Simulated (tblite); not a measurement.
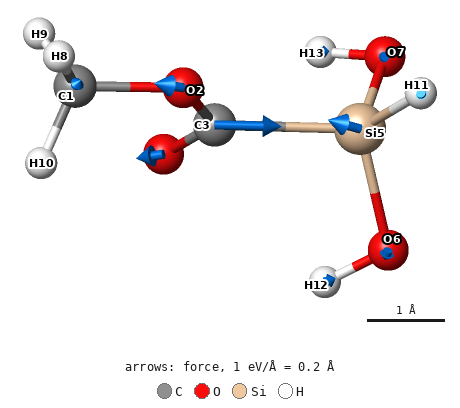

Starting geometry of C2H6O4Si (charge −1, multiplicity 2) with the computed forces as blue arrows. The picture is a ball-and-stick view, seen at a tilt.

All numbers below come from tblite, GFN2-xTB geometry optimisation, gas phase. 

Question: Is this structure relaxed? If not, where do the atoms go?

Answer: It isn't relaxed: the largest force vector, on a C atom, is 4.38 eV/Å. The final displacements have little in common with the starting forces (cosine between the two patterns −0.04). The energy falls by 0.878 eV in 191 geometry steps. The largest move after the best rigid fit is that of an O atom, 1.90 Å. Largest moves by element: O 1.90 Å, H 1.23 Å, C 0.50 Å, Si 0.20 Å. Among the contacts that change: C–O 1.390 → 1.488 Å, C–Si 1.906 → 1.843 Å, C–O 1.414 → 1.388 Å, H–O 0.974 → 0.954 Å. Among the angles between lasting bonds that change: C–Si–H 115.0° → 132.5°, O–C–Si 114.2° → 128.9°, O–C–O 131.4° → 117.3°. Among other motions, groups turn about C–Si by about 95°, C–O by about 65°, O–Si by about 25°.

Timing: the GFN2-xTB geometry optimisation behind this (13 atoms in its input) took 1.2 s of wall time on one thread of Arm Neoverse V1, with a peak memory of 0.17 GiB. The host was shared, so the time is rough.
